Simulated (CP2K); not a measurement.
# C4H10Zn (diethylzinc (DEZ)): PM6

Aim: the vertical ionisation energy of C4H10Zn (diethylzinc (DEZ)) at PM6, from 2 runs. 

The calculation is run with CP2K 2026.2.

5 further runs of the same task are left out: 4 that didn't finish, 1 set aside as unsound or not needed.

### Step 1. The system as given

C4H10Zn: 15 atoms, total charge 0, spin state singlet. As SMILES, `CC[Zn]CC`. Geometry: relaxed at PBE0-D4/def2-TZVP.

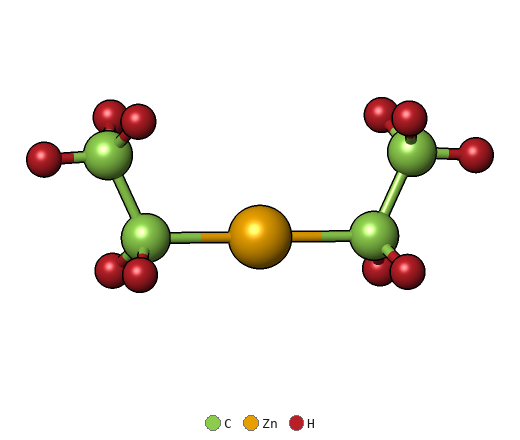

Viewed from a chosen angle; carbon green, zinc amber, hydrogen red.

### Step 2. A single-point energy at PM6

Contents of molecule.pdb:

```
HETATM    1 C    MOL A   1       0.235   1.980   1.807  1.00  0.00           C
HETATM    2 C    MOL A   1       1.039   0.686   1.679  1.00  0.00           C
HETATM    3 Zn   MOL A   1       0.521  -0.480   0.194  1.00  0.00          ZN
HETATM    4 C    MOL A   1       0.000  -1.643  -1.293  1.00  0.00           C
HETATM    5 C    MOL A   1      -1.157  -1.132  -2.150  1.00  0.00           C
HETATM    6 H    MOL A   1      -0.831   1.787   1.958  1.00  0.00           H
HETATM    7 H    MOL A   1       0.570   2.590   2.654  1.00  0.00           H
HETATM    8 H    MOL A   1       0.320   2.605   0.914  1.00  0.00           H
HETATM    9 H    MOL A   1       0.962   0.105   2.606  1.00  0.00           H
HETATM   10 H    MOL A   1       2.105   0.918   1.569  1.00  0.00           H
HETATM   11 H    MOL A   1      -0.248  -2.627  -0.879  1.00  0.00           H
HETATM   12 H    MOL A   1       0.886  -1.805  -1.919  1.00  0.00           H
HETATM   13 H    MOL A   1      -0.930  -0.167  -2.612  1.00  0.00           H
HETATM   14 H    MOL A   1      -1.402  -1.823  -2.964  1.00  0.00           H
HETATM   15 H    MOL A   1      -2.071  -0.994  -1.564  1.00  0.00           H
END
```

Contents of run.inp:

```
&GLOBAL
    PROJECT run
    RUN_TYPE ENERGY
    PRINT_LEVEL MEDIUM
&END GLOBAL
&FORCE_EVAL
    METHOD QUICKSTEP
    &DFT
        ! Quickstep
        &QS
            METHOD PM6
            EPS_DEFAULT 1.0E-10
            &SE
                &COULOMB
                    CUTOFF [angstrom] 50
                    RC_RANGE [angstrom] 0
                &END COULOMB
                &EXCHANGE
                    CUTOFF [angstrom] 50
                    RC_RANGE [angstrom] 0
                &END EXCHANGE
            &END SE
        &END QS
        &POISSON
            PERIODIC NONE
            POISSON_SOLVER ANALYTIC
        &END POISSON
        &SCF
            SCF_GUESS ATOMIC
            EPS_SCF 1.0E-06
            MAX_SCF 100
            &DIAGONALIZATION
                ALGORITHM STANDARD
            &END DIAGONALIZATION
            &MIXING
                METHOD DIRECT_P_MIXING
                ALPHA 0.4
            &END MIXING
        &END SCF
        ! extra output
        &PRINT
            &MOMENTS
                PERIODIC F
                REFERENCE COM
                MAX_MOMENT 1
            &END MOMENTS
            &MO ON
                ENERGIES T
                OCCUPATION_NUMBERS T
                NDIGITS 6
                &EACH
                    QS_SCF 0
                &END EACH
                ADD_LAST NUMERIC
            &END MO
            &HIRSHFELD OFF
            &END HIRSHFELD
        &END PRINT
    &END DFT
    ! structure
    &SUBSYS
        &CELL
            ABC 20.2 21.2 21.6
            PERIODIC NONE
        &END CELL
        &TOPOLOGY
            COORD_FILE_NAME molecule.pdb
            COORD_FILE_FORMAT PDB
            CONN_FILE_FORMAT OFF
            &CENTER_COORDINATES
            &END CENTER_COORDINATES
        &END TOPOLOGY
    &END SUBSYS
&END FORCE_EVAL
```

Started as:

```bash
$ OMP_NUM_THREADS=1 cp2k.psmp -i run.inp -o run.out
```

What it wrote (excerpt; [...] marks lines left out):

```text
CP2K| version string:                                       CP2K version 2026.2
[...]
 GLOBAL| Method name                                                        CP2K
[...]
 GLOBAL| Run type                                                         ENERGY
[...]
                             - Atoms:                                         15
[...]
                             - Spherical basis functions:                     30
[...]
 Number of electrons:                                                         28
[...]
     1 P_Mix/Diag. 0.40E+00    0.0     0.87186984       -15.2391068755 -1.52E+01
[...]
    17 DIIS/Diag.  0.34E-07    0.0     0.00000011       -24.0255234645 -1.98E-12
  *** SCF run converged in    17 steps ***
  Core-core repulsion energy [eV]:                           1789.19237082872905
  Core Hamiltonian energy [eV]:                             -1030.78874397914933
  Two-electron integral energy [eV]:                        -2824.34273639409685
  Electronic energy [eV]:                                   -2442.96011217619798
  Total energy [eV]:                                         -653.76774134746859
  Atomic reference energy [eV]:                               654.23738756812782
  Heat of formation [kcal/mol]:                                10.83029999366376
[...]
 SE_DIPOLE| Moment [Debye]         -0.19087853       0.17262697      -0.07350466
 SE_DIPOLE| Derivative [a.u.]       0.00000000       0.00000000       0.00000000
 ENERGY| Total FORCE_EVAL ( QS ) energy [hartree]            -24.025523464509511
[...]
```

Wall time 0.3 s (1 thread of Arm Neoverse V1, shared host).

### Step 3. The doublet cation at the same level

molecule.pdb is that of step 2.

Contents of run.inp:

```
&FORCE_EVAL
  METHOD QS
  &DFT
    CHARGE 1
    MULTIPLICITY 2
    SPIN_POLARIZED T
    &QS
      METHOD PM6
      EPS_DEFAULT 1.0E-10
      &SE
        &COULOMB
          CUTOFF [angstrom] 50
          RC_RANGE [angstrom] 0
        &END COULOMB
        &EXCHANGE
          CUTOFF [angstrom] 50
          RC_RANGE [angstrom] 0
        &END EXCHANGE
      &END SE
    &END QS
    # isolated system
    &POISSON
      PERIODIC NONE
      POISSON_SOLVER ANALYTIC
    &END POISSON
    # SCF settings
    &SCF
      SCF_GUESS ATOMIC
      EPS_SCF 1.0E-06
      MAX_SCF 100
      &DIAGONALIZATION
        ALGORITHM STANDARD
      &END DIAGONALIZATION
      &MIXING
        METHOD DIRECT_P_MIXING
        ALPHA 0.4
      &END MIXING
    &END SCF
    &PRINT
      &MOMENTS
        PERIODIC F
        REFERENCE COM
        MAX_MOMENT 1
      &END MOMENTS
      &MO ON
        ENERGIES T
        OCCUPATION_NUMBERS T
        NDIGITS 6
        &EACH
          QS_SCF 0
        &END EACH
        ADD_LAST NUMERIC
      &END MO
      &HIRSHFELD OFF
      &END HIRSHFELD
    &END PRINT
  &END DFT
  # atoms, cell and kinds
  &SUBSYS
    &CELL
      ABC 20.2 21.2 21.6
      PERIODIC NONE
    &END CELL
    &TOPOLOGY
      COORD_FILE_NAME molecule.pdb
      COORD_FILE_FORMAT PDB
      CONN_FILE_FORMAT OFF
      &CENTER_COORDINATES
      &END CENTER_COORDINATES
    &END TOPOLOGY
  &END SUBSYS
&END FORCE_EVAL

&GLOBAL
  PROJECT run
  RUN_TYPE ENERGY
  PRINT_LEVEL MEDIUM
&END GLOBAL
```

Started as:

```bash
$ OMP_NUM_THREADS=1 cp2k.psmp -i run.inp -o run.out
```

What it wrote (excerpt; [...] marks lines left out):

```text
CP2K| version string:                                       CP2K version 2026.2
[...]
 GLOBAL| Method name                                                        CP2K
[...]
 GLOBAL| Run type                                                         ENERGY
[...]
                             - Atoms:                                         15
[...]
                             - Spherical basis functions:                     30
[...]
 Number of electrons:                                                         14
[...]
     1 P_Mix/Diag. 0.40E+00    0.0     0.41011091       -14.9418475359 -1.49E+01
[...]
    19 DIIS/Diag.  0.21E-06    0.0     0.00000060       -23.7219763023 -4.80E-12
  *** SCF run converged in    19 steps ***
  Core-core repulsion energy [eV]:                           1789.19237082872905
  Core Hamiltonian energy [eV]:                             -1005.63998484961758
  Two-electron integral energy [eV]:                        -2858.12037795635933
  Electronic energy [eV]:                                   -2434.70017382779724
  Total energy [eV]:                                         -645.50780299906830
  Atomic reference energy [eV]:                               654.23738756812782
  Heat of formation [kcal/mol]:                               201.30901845707993
[...]
 SE_DIPOLE| Moment [Debye]         -0.45652356       0.42445652      -0.16516412
 SE_DIPOLE| Derivative [a.u.]       0.00000000       0.00000000       0.00000000
 ENERGY| Total FORCE_EVAL ( QS ) energy [hartree]            -23.721976302338625
[...]
```

Wall time 0.32 s (1 thread of Arm Neoverse V1, shared host).

### Step 4. Results

Level: PM6.

| quantity | value |
| --- | --- |
| singlet C4H10Zn: total energy | -24.02552 Eh |
| singlet C4H10Zn: dipole moment | 0.27 D |
| singlet C4H10Zn: HOMO energy | -8.73 eV |
| singlet C4H10Zn: heat of formation | 10.8 kcal/mol |
| doublet cation: total energy | -23.72198 Eh |
| doublet cation: HOMO energy (highest over α and β) | -15.08 eV |
| doublet cation: heat of formation | 201.3 kcal/mol |
| vertical ionisation energy (to the doublet cation) | 8.260 eV |

In words: The vertical ionisation energy comes to 8.26 eV (797 kJ/mol).
